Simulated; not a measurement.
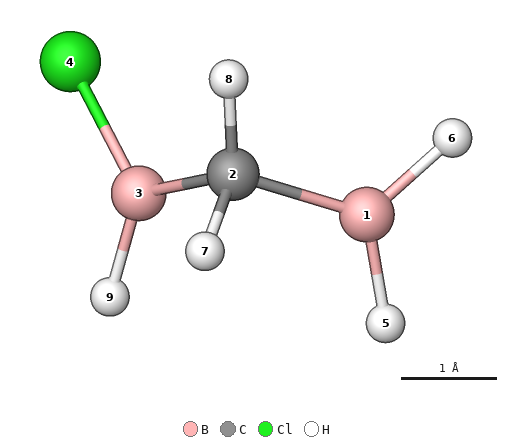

Figure 1. The input geometry (ball-and-stick view, seen at a tilt; atoms are numbered from 1 in the order of the input).

# CH₅B₂Cl: nudged elastic band

CH₅B₂Cl, SMILES BCBCl, computed with RKS PBE-D4/def2-SVPD.

One setting was made poor on purpose. It belongs to a series of runs on one base structure; here: band between the two ends. Figures and captions count atoms from 1; the log counts them from 0 in places.

## The program's output
```
Engine: dft, x86_64-unknown-linux-gnu
Functional definition: PBE
  parameter kappa = 0.804
  parameter beta = 0.06672455060314922
  exchange = pbe_x(kappa = kappa, mu = beta*pi^2/3)
  correlation = pbe_c(beta = beta)
1083 factors; their error is unknown
mean field evaluation 1: about -14972.1970 eV, gradient 5.2e1 eV
mean field evaluation 2: about -14959.1834 eV, gradient 8.1e1 eV
mean field evaluation 4: about -14979.4668 eV, gradient 4.8e0 eV
mean field evaluation 8: about -14979.4967 eV, gradient 1.4e-1 eV
mean field evaluation 16: about -14979.4968 eV, gradient 3.5e-5 eV
mean field -14979.49679709 eV, -550.4863538255 hartree, gradient 3.5e-5 eV, S^2 0.000000; 0 other end points of the search recorded, 0 dependent functions left out
the calculation of the forces begins
reference -14979.49684565 eV, -550.4863556100 hartree; 19, 19 occupied and 108, 108 virtual orbitals, 1083 factors
1083 factors; their error is unknown
mean field evaluation 32: about -14979.4968 eV, gradient 3.1e-5 eV
mean field -14979.49681914 eV, -550.4863546357 hartree, gradient 3.1e-5 eV, S^2 0.000000; 0 other end points of the search recorded, 0 dependent functions left out
[... from here on the field's lines of each further geometry are left out, up to the last ...]
NEB iter   1: max|band force component| = 1.121e0 eV/Å  barrier→ = 0.2873 eV  barrier← = 0.2874 eV  Δτ_max = 0.1411 Å  (186 SCF iters)
NEB iter   2: max|band force component| = 1.124e0 eV/Å  barrier→ = 0.2008 eV  barrier← = 0.2008 eV  Δτ_max = 0.0702 Å  (155 SCF iters)
NEB iter   3: max|band force component| = 4.047e-1 eV/Å  barrier→ = 0.1359 eV  barrier← = 0.1359 eV  CI = image 3  Δτ_max = 0.0131 Å  (135 SCF iters)
NEB iter   4: max|band force component| = 1.598e-1 eV/Å  barrier→ = 0.1317 eV  barrier← = 0.1318 eV  CI = image 3  Δτ_max = 0.0187 Å  (141 SCF iters)
the calculation of the forces begins
reference -14979.47323332 eV, -550.4854878728 hartree; 19, 19 occupied and 108, 108 virtual orbitals, 1083 factors
1083 factors; their error is unknown
mean field -14979.36859907 eV, -550.4816426351 hartree, gradient 1.6e-5 eV, S^2 0.000000; 1 other end points of the search recorded, 0 dependent functions left out
the calculation of the forces begins
reference -14979.36864941 eV, -550.4816444852 hartree; 19, 19 occupied and 108, 108 virtual orbitals, 1083 factors
NEB iter   5: max|band force component| = 2.967e-2 eV/Å  barrier→ = 0.1309 eV  barrier← = 0.1309 eV  CI = image 3  Δτ_max = 0.0000 Å  (274 SCF iters)
```

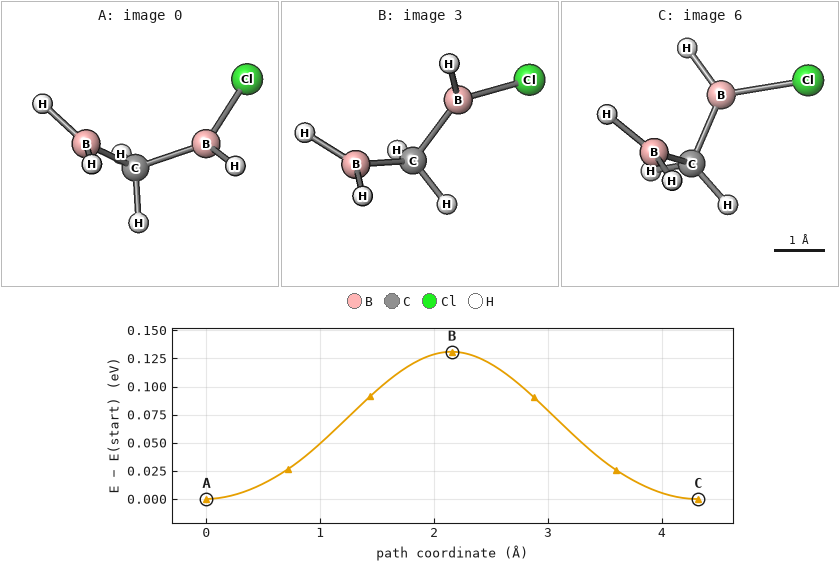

Figure 2. Images of the last band (counted from 0; ball-and-stick, seen at a tilt) above the energy along the path; the line is a cubic interpolation that uses the forces. The highest image is number 3, 0.131 eV above the start and 0.131 eV above the end (the climbing image); start and end have the same energy. The path is 4.32 Å long. The band converged in 5 iterations.

```
Total energy: -14979.52344613 eV, -550.4873331595 hartree
Atom 0 at    -0.489366     1.295570     0.045411 Å, force     0.003415    -0.013244    -0.005491 eV/Å
Atom 1 at     0.064628    -0.031297     0.626132 Å, force     0.003174    -0.003297     0.026371 eV/Å
Atom 2 at     0.327115    -0.990958    -0.594137 Å, force     0.008261    -0.007666    -0.002573 eV/Å
Atom 3 at     0.971826    -2.618219    -0.318175 Å, force    -0.006679     0.014943    -0.001616 eV/Å
Atom 4 at     0.264582     2.181493    -0.303915 Å, force    -0.000410     0.003391    -0.002234 eV/Å
Atom 5 at    -1.680450     1.437707    -0.145535 Å, force    -0.002513     0.004020    -0.001912 eV/Å
Atom 6 at     1.040515     0.043272     1.155693 Å, force    -0.000903    -0.000036    -0.006392 eV/Å
Atom 7 at    -0.626908    -0.591456     1.294326 Å, force    -0.001563     0.000802    -0.005982 eV/Å
Atom 8 at     0.128046    -0.726113    -1.759800 Å, force    -0.002782     0.001087    -0.000172 eV/Å
Dipole moment:    -0.010373     0.056371     0.137305 e Å
this run last wrote the band of iteration 5 to [file]
```

## The last band as extended XYZ (Å, eV, eV/Å)
```
9
Properties=species:S:1:pos:R:3:forces:R:3 image=0 energy=-14979.65429
B    -0.6550    1.1498    0.0459    0.0077  -0.0007  -0.0091
C     0.1173   -0.0642    0.6512    0.0029  -0.0020  -0.0017
B     0.5647   -0.9500   -0.5498   -0.0003   0.0049  -0.0017
Cl   -0.1761   -2.5300   -0.8399   -0.0022  -0.0021   0.0013
H    -0.0836    1.9270   -0.6919   -0.0046  -0.0052   0.0057
H    -1.8328    1.3170    0.2806   -0.0061   0.0045   0.0024
H     1.0833    0.3669    1.0110    0.0011   0.0014   0.0032
H    -0.4193   -0.6140    1.4438   -0.0013  -0.0006   0.0011
H     1.4016   -0.6025   -1.3509    0.0028  -0.0002  -0.0012
9
Properties=species:S:1:pos:R:3:forces:R:3 image=1 energy=-14979.62764
B    -0.6177    1.2218    0.0489    0.0050   0.0031   0.0083
C     0.0559   -0.0570    0.6228   -0.0090  -0.0130  -0.0053
B     0.4906   -0.9693   -0.5689    0.0114   0.0073   0.0025
Cl    0.1811   -2.7103   -0.5464   -0.0349  -0.0033  -0.0101
H     0.0549    2.0489   -0.5319   -0.0169  -0.0137  -0.0296
H    -1.8157    1.3929    0.1343   -0.0066   0.0001   0.0228
H     1.0735    0.2425    0.9848    0.0012   0.0093  -0.0071
H    -0.4933   -0.6120    1.4040    0.0074   0.0013   0.0012
H     1.0707   -0.5575   -1.5476    0.0425   0.0089   0.0172
9
Properties=species:S:1:pos:R:3:forces:R:3 image=2 energy=-14979.56312
B    -0.5620    1.2674    0.0509   -0.0019   0.0019   0.0013
C     0.0377   -0.0452    0.6201   -0.0128  -0.0307   0.0062
B     0.4060   -0.9767   -0.5883   -0.0018   0.0074   0.0047
Cl    0.5765   -2.7229   -0.3551   -0.0431  -0.0168   0.0004
H     0.1715    2.1252   -0.3980   -0.0156  -0.0101  -0.0273
H    -1.7624    1.4326   -0.0185   -0.0153   0.0034   0.0267
H     1.0628    0.1230    1.0379    0.0102   0.0179  -0.0197
H    -0.5550   -0.6079    1.3671    0.0145   0.0032   0.0012
H     0.6249   -0.5955   -1.7162    0.0658   0.0237   0.0064
9
Properties=species:S:1:pos:R:3:forces:R:3 image=3 energy=-14979.52340
B    -0.4894    1.2956    0.0454    0.0034  -0.0132  -0.0055
C     0.0646   -0.0313    0.6261    0.0032  -0.0033   0.0264
B     0.3271   -0.9910   -0.5941    0.0083  -0.0077  -0.0026
Cl    0.9718   -2.6182   -0.3182   -0.0067   0.0149  -0.0016
H     0.2646    2.1815   -0.3039   -0.0004   0.0034  -0.0022
H    -1.6804    1.4377   -0.1455   -0.0025   0.0040  -0.0019
H     1.0405    0.0433    1.1557   -0.0009   0.0000  -0.0064
H    -0.6269   -0.5915    1.2943   -0.0016   0.0008  -0.0060
H     0.1280   -0.7261   -1.7598   -0.0028   0.0011  -0.0002
9
Properties=species:S:1:pos:R:3:forces:R:3 image=4 energy=-14979.56391
B    -0.4161    1.3231    0.0386   -0.0056   0.0075   0.0035
C     0.0933   -0.0236    0.6150    0.0281  -0.0284   0.0020
B     0.2601   -1.0330   -0.5754    0.0100   0.0206  -0.0016
Cl    1.3261   -2.4369   -0.4189    0.0447   0.0099  -0.0031
H     0.3461    2.2399   -0.1885    0.0142   0.0123   0.0233
H    -1.5875    1.4523   -0.2558    0.0143   0.0018  -0.0311
H     1.0091   -0.0119    1.2371   -0.0131  -0.0091   0.0021
H    -0.7128   -0.5536    1.1839   -0.0225   0.0118  -0.0152
H    -0.3185   -0.9563   -1.6359   -0.0702  -0.0264   0.0200
9
Properties=species:S:1:pos:R:3:forces:R:3 image=5 energy=-14979.62845
B    -0.3451    1.3254    0.0259   -0.0077   0.0010   0.0119
C     0.0878   -0.0451    0.6197    0.0130  -0.0089  -0.0076
B     0.1965   -1.0822   -0.5437   -0.0117   0.0021   0.0009
Cl    1.5806   -2.1760   -0.6667    0.0282   0.0184  -0.0138
H     0.4333    2.2531   -0.0465    0.0091   0.0044   0.0197
H    -1.4694    1.4653   -0.4104    0.0176  -0.0005  -0.0328
H     0.9716   -0.0540    1.2821   -0.0063  -0.0043   0.0023
H    -0.8080   -0.4726    1.1406   -0.0071   0.0083  -0.0055
H    -0.6473   -1.2139   -1.4009   -0.0352  -0.0204   0.0249
9
Properties=species:S:1:pos:R:3:forces:R:3 image=6 energy=-14979.65431
B    -0.4381    1.2487   -0.0171    0.0017   0.0010  -0.0001
C     0.2742    0.0064    0.6048    0.0012  -0.0010  -0.0034
B     0.1197   -1.1556   -0.4209    0.0007   0.0017   0.0021
Cl    1.5129   -1.7514   -1.3347   -0.0028   0.0010   0.0012
H     0.1864    2.2511   -0.2927   -0.0007   0.0006  -0.0010
H    -1.6283    1.2115   -0.2531   -0.0011  -0.0001   0.0000
H     1.3110    0.1806    0.9414    0.0001  -0.0007   0.0016
H    -0.3970   -0.3093    1.4407   -0.0002  -0.0020  -0.0001
H    -0.9409   -1.6821   -0.6685    0.0010  -0.0005  -0.0004
```

The run was set up as follows.

## Input
```yaml
crystal:
  periodic: [false, false, false]
  atoms:
    - { symbol: B, position_ang: [-0.655008, 1.149842, 0.045885] }
    - { symbol: C, position_ang: [0.117287, -0.064244, 0.651164] }
    - { symbol: B, position_ang: [0.564655, -0.949954, -0.549758] }
    - { symbol: Cl, position_ang: [-0.176119, -2.530039, -0.839947] }
    - { symbol: H, position_ang: [-0.083647, 1.926966, -0.691859] }
    - { symbol: H, position_ang: [-1.832783, 1.316977, 0.280551] }
    - { symbol: H, position_ang: [1.083269, 0.366946, 1.011021] }
    - { symbol: H, position_ang: [-0.4193, -0.613989, 1.443849] }
    - { symbol: H, position_ang: [1.401635, -0.602505, -1.350906] }
basis:
  gaussian: { orbitals: def2-SVPD }
hamiltonian:
  xc: pbe
  dispersion: d4
neb:
  order_check: false
  images: 5
  f_tol: 0.05
  max_iterations: 10
  initial_path: idpp
  final_atoms:
    - { symbol: B, position_ang: [-0.47887339, 1.23376981, -0.00296227] }
    - { symbol: C, position_ang: [0.25897348, 0.00273794, 0.611543] }
    - { symbol: B, position_ang: [0.16834209, -1.14195654, -0.44094915] }
    - { symbol: Cl, position_ang: [1.60259159, -1.67256322, -1.33109405] }
    - { symbol: H, position_ang: [0.11857641, 2.26163696, -0.24259762] }
    - { symbol: H, position_ang: [-1.66101993, 1.16255806, -0.26959686] }
    - { symbol: H, position_ang: [1.2808196, 0.20363187, 0.97758564] }
    - { symbol: H, position_ang: [-0.42164351, -0.35219847, 1.42373747] }
    - { symbol: H, position_ang: [-0.86777734, -1.69761641, -0.72566615] }
```

Command:
```bash
dft run input.yaml --threads 2 --pin off --max-ram 3072MiB --backend cpu --events-out ev --progress --plain --runs-dir out
```

## Summary

| quantity | value |
| --- | --- |
| outcome | converged |
| highest image above the start | 0.131 eV |
| highest image above the end | 0.131 eV |
| hardware | 2 threads of Intel Xeon (Granite Rapids), 12 GiB of memory available, shared host |
| wall time | 27 s (CPU time 53 s) |
| peak memory | 0.17 GiB |

A deliberately poor setting: few iterations. Whether the highest image is a saddle point, and of what order, was not checked.
